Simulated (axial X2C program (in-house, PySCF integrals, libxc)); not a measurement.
Relativistic diatomic calculation, with input and output: CrP⁻

System: CrP⁻, single determinant with Ω = 1.
Method: TPSSh, two-component X2C with atomic mean-field Coulomb and Gaunt terms, Cr dyall-acv3z, P dyall-av3z (cores contracted) (axial X2C program (in-house, PySCF integrals, libxc)).

### Output
```
two-component X2C + atomic mean field  TPSSh
basis functions 186  fitting functions 1015  grid points 5081
iter        total energy     max residual
   1      -1392.743461413     3.34e-02
   2      -1392.743786927     1.28e-02
   3      -1392.745185900     1.11e-02
   4      -1392.745322581     3.79e-03
   5      -1392.745637673     4.73e-03
   6      -1392.745710874     1.80e-03
   7      -1392.745722869     3.87e-04
   8      -1392.745726283     3.73e-04
   9      -1392.745729707     4.19e-04
  10      -1392.745730638     7.58e-05
  11      -1392.745730869     3.93e-05
  12      -1392.745730939     4.31e-05
  13      -1392.745730948     1.02e-05
converged
one-electron -2098.37567901  Coulomb 692.19305112  exact exchange -7.07072369  xc functional -65.54068857  nuclear repulsion 86.35711511  atomic mean-field constant -0.30880590
```

### The points of the curve

```tsv
R (Å)	E (hartree)	dipole (D; origin at the first atom, positive when the second is positive)	highest filled (eV)	lowest empty (eV)
2.074	−1392.743847	−7.01	1.00	1.54
2.140	−1392.745809	−7.38	0.98	1.53
2.206	−1392.745731	−7.72	0.97	1.53
2.283	−1392.743774	−8.09	0.97	1.52
2.360	−1392.740422	−8.43	0.96	1.52
```

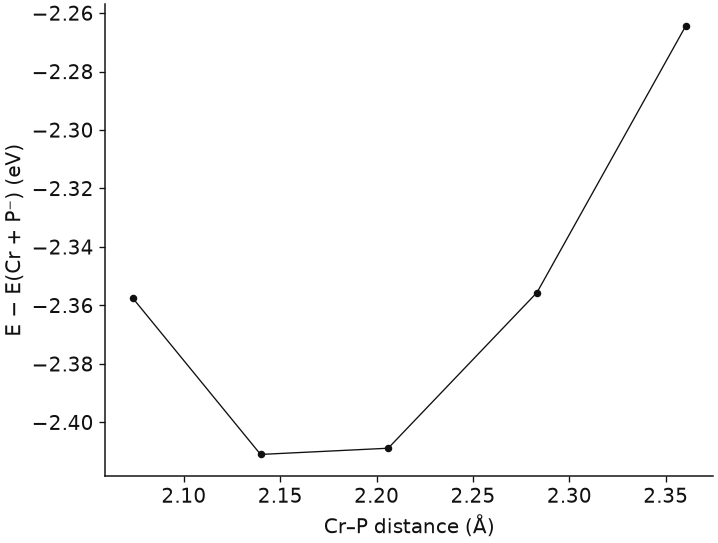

Energy at 5 bond lengths, for one set of occupations held fixed; the line joins the points. A polynomial of degree 3 through 5 points gives rₑ = 2.169 Å, ωₑ = 392.8 cm⁻¹ and Bₑ = 0.1847 cm⁻¹. The minimum lies 2.42 eV below Cr + P⁻, each computed as one determinant at the same level.

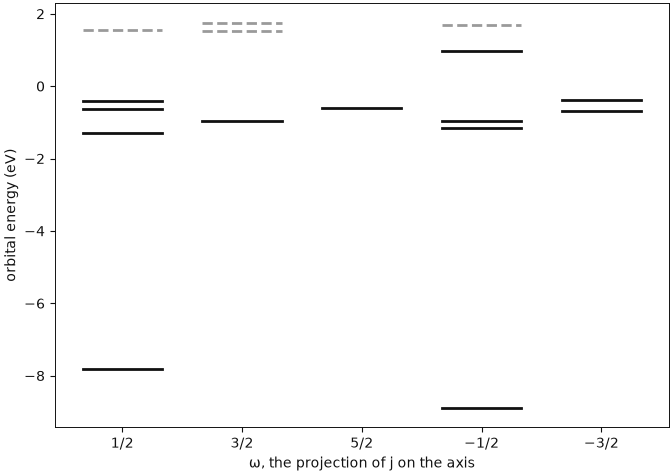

Orbital energies near the frontier at 2.21 Å, filled (solid) and empty (dashed). The highest filled spinor (−1/2; 50 % P p, 36 % Cr p) lies at 0.97 eV, the lowest empty one (3/2; 64 % Cr p, 28 % P p) at 1.53 eV. A filled level above zero is held only by the finite basis .

### The input
```
{"zs": [24, 15], "q": -1, "bas": ["dyall-acv3z", "dyall-av3z"], "levels": ["PBE0", "HF", "TPSSh"], "cc": true, "r0": 2.13, "thr": -2.0, "nmax": 90, "npts": 10, "nst": 2, "ntry": 6}
```

The line is the task of a batch: nuclear charges, charge, bases, the levels to run, a first guess of the distance and further settings. This report covers TPSSh with spin-orbit coupling. The log is that of the reference distance 2.206 Å.

The run was one of a batch that the task file lists, launched with:
```bash
python <driver script> task.json out
```

### Summary

```tsv
quantity	value
outcome	converged; a filled level lies above zero
bond length rₑ	2.169 Å
ωₑ	392.8 cm⁻¹
energy at the minimum	−1392.74599 hartree
depth below the fragments	2.42 eV
hardware	1 thread of Arm Neoverse N1, 98 GiB of memory available, shared host
wall time	30 s
peak memory	0.77 GiB
```

### Notes

The highest filled level (TPSSh, up to 1.00 eV) lies above zero. That is common for anions, where the functional's self-interaction leaves the outer electrons unbound; only the finite basis holds them, so such levels depend on it. To bear in mind: 5 of the 10 points asked for were kept.
